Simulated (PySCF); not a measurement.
```xyz
17

C     2.2972   -1.6571   -0.1386
Si    1.6461    0.1035   -0.2984
Si   -0.4706    0.3186    0.6912
Si   -1.9481   -1.1664   -0.3612
Si   -1.2755    2.5027    0.4202
H     1.6050   -2.3736   -0.6068
H     2.4072   -1.9325    0.9214
H     3.2793   -1.7574   -0.6257
H     2.5944    1.0757    0.3333
H     1.5030    0.4823   -1.7411
H    -0.3959   -0.0152    2.1525
H    -3.3133   -1.1053    0.2463
H    -1.4456   -2.5733   -0.2643
H    -2.0512   -0.8024   -1.8091
H    -1.3627    2.8038   -1.0429
H    -2.6379    2.6514    1.0199
H    -0.3583    3.4963    1.0593
```

Geometry: PBE0-D3(BJ)/def2-SVP.

These are results of PySCF 2.14.0, PBE0/pcSseg-1, SCF density, gas phase, non-relativistic, not measurements.

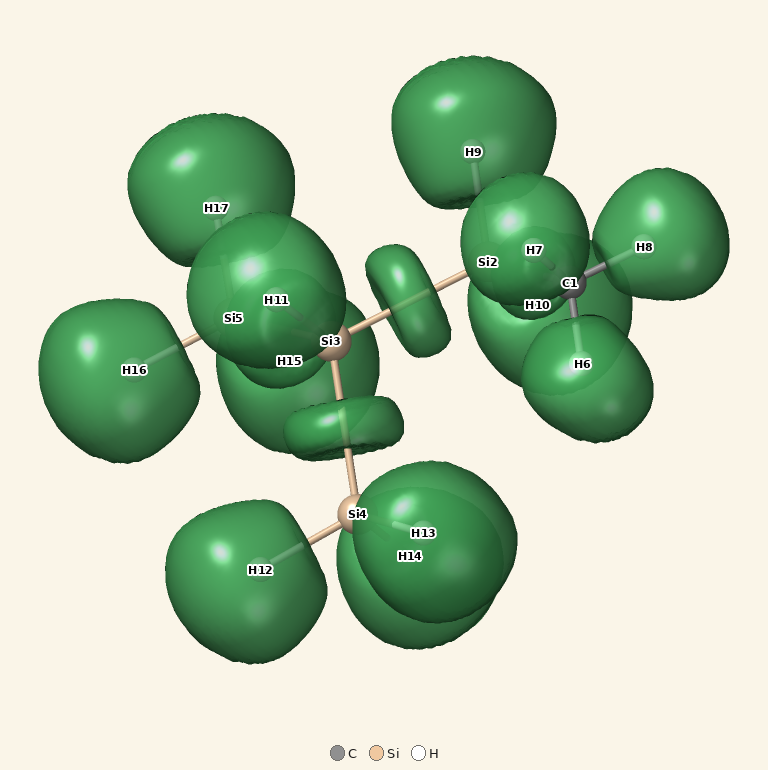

CH12Si4 (SMILES C[SiH2][SiH]([SiH3])[SiH3]). Isosurface of the electron localisation function at 0.8 (green), seen at a tilt. Core shells and regions of very low density are left out.

Identify the bonds, lone pairs and shells in this picture.

The surface consists of one region between bonded C–Si atoms (shared pairs), three regions between bonded Si–Si atoms (shared pairs) and twelve regions around hydrogen nuclei.

Values along some short contacts:
C–Si (1.88 Å): the ELF peaks at about 0.95 between the atoms: localised, covalent bonding. Si–Si (2.34 Å): the ELF peaks at about 1 between the atoms (a shared electron pair).

Time and hardware: the PBE0/pcSseg-1 NMR shielding run behind this (17 atoms in its input) took 95 s on one thread of Intel Xeon at 2.5 GHz, with a peak memory of 0.84 GiB. The host was shared with other jobs, which can slow a run.
